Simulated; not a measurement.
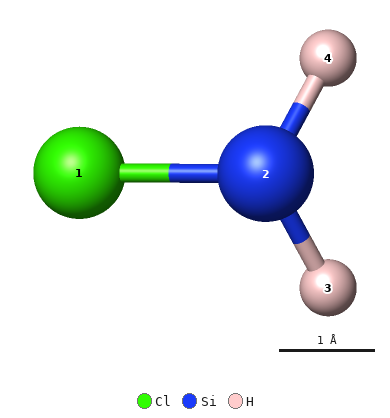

Fig. 1: The input geometry (ball-and-stick view, seen on its broad side; atoms are numbered from 1 in the order of the input). Bond lengths as drawn: Cl–Si 2.06 Å and H–Si 1.48 Å.

## Geometry relaxation of SiH2Cl

- system: SiH2Cl, multiplicity 2
- method: B3LYP/def2-SVP, UKS

Figures and captions count atoms from 1; the log counts them from 0 in places.

### What the program printed
```
The last accepted step is kept in runs//last_step.txt (removed where the run ends without a failure and the disk answers)
Functional definition: B3LYP
  name "B3LYP"
  parameter a0 = 0.2
  parameter ax = 0.72
  parameter ac = 0.81
  exchange = (1 - a0 - ax)*slater_x + ax*b88_x + a0*exact_x
  correlation = (1 - ac)*vwn_rpa_c + ac*lyp_c
454 factors; integrals over basis functions are off by at most 1.2e-4 eV
mean field evaluation 1: about -20426.6352 eV, gradient 7.1e0 eV
mean field evaluation 2: about -20426.8755 eV, gradient 4.4e0 eV
mean field evaluation 4: about -20426.9854 eV, gradient 2.5e-1 eV
mean field evaluation 8: about -20426.9859 eV, gradient 4.2e-3 eV
mean field -20426.98589486 eV, -750.6778857279 hartree, gradient 2.8e-5 eV, S^2 0.751249; 0 other end points of the search recorded, 0 dependent functions left out
the calculation of the forces begins
reference -20426.98608390 eV, -750.6778926749 hartree; 17, 16 occupied and 29, 30 virtual orbitals, 454 factors
relax step   1: F+E_penalty+E_count = -20426.98589486 eV  Δ(F+E_penalty+E_count) = +0.000e0 eV  max|allowed force component| = 3.572e-1 eV/Å  Δτ_max = 0.0000 Å  (24 SCF iters, accepted)
these checks for a lower state are left out or cut short: starts, cluster_reference, orbital_swaps, neighbouring_geometries, increment
454 factors; integrals over basis functions are off by at most 1.2e-4 eV
mean field evaluation 16: about -20426.9837 eV, gradient 1.6e0 eV
mean field -20426.99465322 eV, -750.6782075916 hartree, gradient 2.6e-5 eV, S^2 0.751246; 0 other end points of the search recorded, 0 dependent functions left out
the calculation of the forces begins
reference -20426.99484514 eV, -750.6782146444 hartree; 17, 16 occupied and 29, 30 virtual orbitals, 454 factors
relax step   2: F+E_penalty+E_count = -20426.99465322 eV  Δ(F+E_penalty+E_count) = -8.758e-3 eV  max|allowed force component| = 1.165e-1 eV/Å  Δτ_max = 0.0423 Å  (24 SCF iters, accepted)
these checks for a lower state are left out or cut short: starts, cluster_reference, orbital_swaps, neighbouring_geometries, increment
454 factors; integrals over basis functions are off by at most 1.2e-4 eV
mean field -20426.99737179 eV, -750.6783074972 hartree, gradient 1.6e-5 eV, S^2 0.751247; 0 other end points of the search recorded, 0 dependent functions left out
the calculation of the forces begins
reference -20426.99756277 eV, -750.6783145157 hartree; 17, 16 occupied and 29, 30 virtual orbitals, 454 factors
relax step   3: F+E_penalty+E_count = -20426.99737179 eV  Δ(F+E_penalty+E_count) = -2.719e-3 eV  max|allowed force component| = 1.365e-2 eV/Å  Δτ_max = 0.0178 Å  (24 SCF iters, accepted)
these checks for a lower state are left out or cut short: starts, cluster_reference, orbital_swaps, neighbouring_geometries, increment
454 factors; integrals over basis functions are off by at most 1.2e-4 eV
mean field -20426.99739477 eV, -750.6783083416 hartree, gradient 2.4e-5 eV, S^2 0.751248; 0 other end points of the search recorded, 0 dependent functions left out
the calculation of the forces begins
reference -20426.99758571 eV, -750.6783153584 hartree; 17, 16 occupied and 29, 30 virtual orbitals, 454 factors
relax step   4: F+E_penalty+E_count = -20426.99739477 eV  Δ(F+E_penalty+E_count) = -2.298e-5 eV  max|allowed force component| = 3.609e-3 eV/Å  Δτ_max = 0.0014 Å  (18 SCF iters, accepted)
454 factors; integrals over basis functions are off by at most 1.2e-4 eV
mean field evaluation 32: about -20426.6605 eV, gradient 7.0e0 eV
```

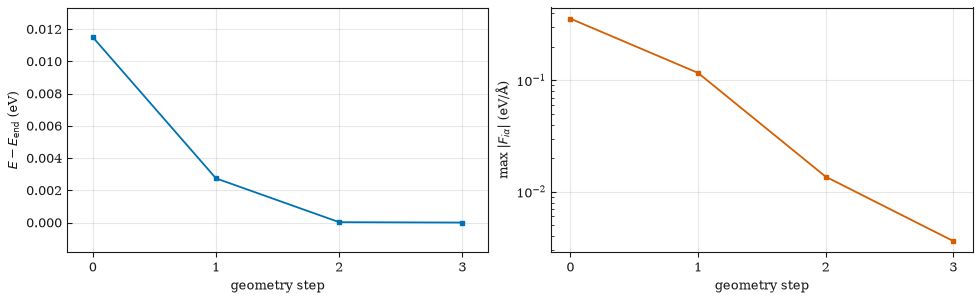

Fig. 2: Progress of the relaxation, step by step (the first geometry is step 0 here and step 1 in the log).

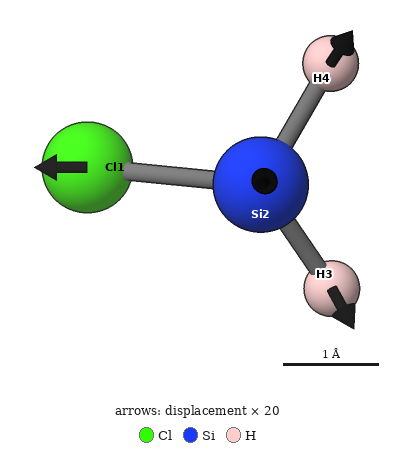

Fig. 3: The starting structure with the displacements as black arrows, magnified 20 times (ball-and-stick view, seen at a tilt). The two geometries are laid on each other by the best rigid fit. After 3 geometry steps the energy has fallen by 0.011 eV. Largest force component: 0.36 eV/Å at the start, 0.0036 eV/Å at the end. Cl1 moves most after the best rigid fit: 0.028 Å. Largest moves by element: Cl 0.028 Å, H 0.026 Å, Si 0.021 Å. Among the contacts that change: Cl1–Si2 2.062 → 2.082 Å, Si2–H3 1.484 → 1.495 Å. (Atoms are counted from 1 in the order of the input.)

```
mean field -20426.99739477 eV, -750.6783083416 hartree, gradient 2.4e-5 eV, S^2 0.751248; 1 other end points of the search recorded, 0 dependent functions left out
the calculation of the forces begins
reference -20426.99758571 eV, -750.6783153584 hartree; 17, 16 occupied and 29, 30 virtual orbitals, 454 factors
Total energy: -20426.99758571 eV, -750.6783153584 hartree
Atom 0 at    -2.311715     1.218934    -0.292181 Å, force    -0.003609     0.001189     0.001131 eV/Å
Atom 1 at    -0.421860     0.613822    -0.923443 Å, force     0.002640    -0.001890     0.001501 eV/Å
Atom 2 at    -0.566908    -0.229608    -2.149349 Å, force    -0.000246    -0.001205    -0.002033 eV/Å
Atom 3 at     0.403183     1.825952    -1.215527 Å, force     0.001215     0.001905    -0.000599 eV/Å
Dipole moment:     0.231403    -0.073921    -0.077674 e Å
```

### Trajectory as extended XYZ (Å, eV, eV/Å), 4 frames, from step=1 to step=4
```
4
Properties=species:S:1:pos:R:3:forces:R:3 step=1 energy=-20426.98590
Cl   -2.2903    1.2172   -0.3106   -0.3572   0.0849   0.1841
Si   -0.4141    0.6026   -0.9069    0.1408  -0.0322  -0.0712
H    -0.5736   -0.2064   -2.1408    0.0254  -0.2020  -0.1368
H     0.3807    1.8157   -1.2222    0.1910   0.1493   0.0239
4
Properties=species:S:1:pos:R:3:forces:R:3 step=2 energy=-20426.99465
Cl   -2.3206    1.2181   -0.2812    0.0451   0.0091  -0.0668
Si   -0.4328    0.6243   -0.9351    0.0603  -0.0809   0.1165
H    -0.5582   -0.2369   -2.1501   -0.0500   0.0415  -0.0225
H     0.4143    1.8235   -1.2141   -0.0554   0.0304  -0.0272
4
Properties=species:S:1:pos:R:3:forces:R:3 step=3 energy=-20426.99737
Cl   -2.3118    1.2188   -0.2917   -0.0120   0.0052   0.0009
Si   -0.4227    0.6146   -0.9242    0.0137  -0.0120   0.0126
H    -0.5663   -0.2296   -2.1491   -0.0044  -0.0042  -0.0103
H     0.4035    1.8254   -1.2155    0.0027   0.0109  -0.0033
4
Properties=species:S:1:pos:R:3:forces:R:3 step=4 energy=-20426.99739
Cl   -2.3117    1.2189   -0.2922   -0.0036   0.0012   0.0011
Si   -0.4219    0.6138   -0.9234    0.0026  -0.0019   0.0015
H    -0.5669   -0.2296   -2.1493   -0.0002  -0.0012  -0.0020
H     0.4032    1.8260   -1.2155    0.0012   0.0019  -0.0006
```

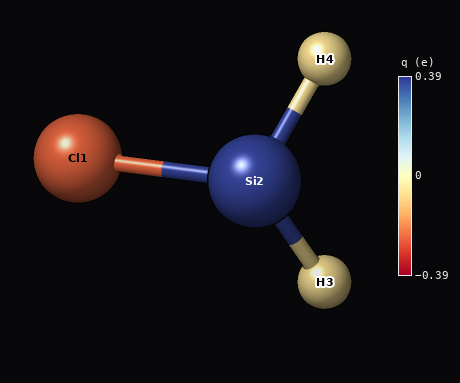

Fig. 4: Mulliken charges, as the colour of each atom (ball-and-stick view, seen at a tilt; atoms are numbered from 1 in the order of the input). By element: Cl −0.24, Si +0.37 and H −0.07 e.

The run was set up as follows.

### The input
```yaml
crystal:
  periodic: [false, false, false]
  atoms:
    - {symbol: Cl, position_ang: [-2.290300, 1.217200, -0.310600]}
    - {symbol: Si, position_ang: [-0.414100, 0.602600, -0.906900]}
    - {symbol: H, position_ang: [-0.573600, -0.206400, -2.140800]}
    - {symbol: H, position_ang: [0.380700, 1.815700, -1.222200]}
basis:
  gaussian:
    orbitals: def2-SVP
magnetization:
  spin_polarized: true
  initial_magnetization: 1
hamiltonian:
  xc: {name: B3LYP}
relax: {}
```

Run as:
```bash
dft run input.yaml --threads 1 --pin off --max-ram 3480MiB --events-out events.jsonl --progress --plain --runs-dir runs
```

### Results in brief

| quantity | value |
| --- | --- |
| outcome | converged |
| total energy | −750.678315 hartree |
| basis functions | 46 |
| largest force | 0.004 eV/Å |
| ⟨S²⟩ | 0.751 |
| SCF solution under orbital rotations | stable |
| dipole moment | 1.23 D |
| hardware | 1 thread of Arm Neoverse V2, 112 GiB of memory available, shared host |
| wall time | 5.7 s |
| peak memory | 0.11 GiB |
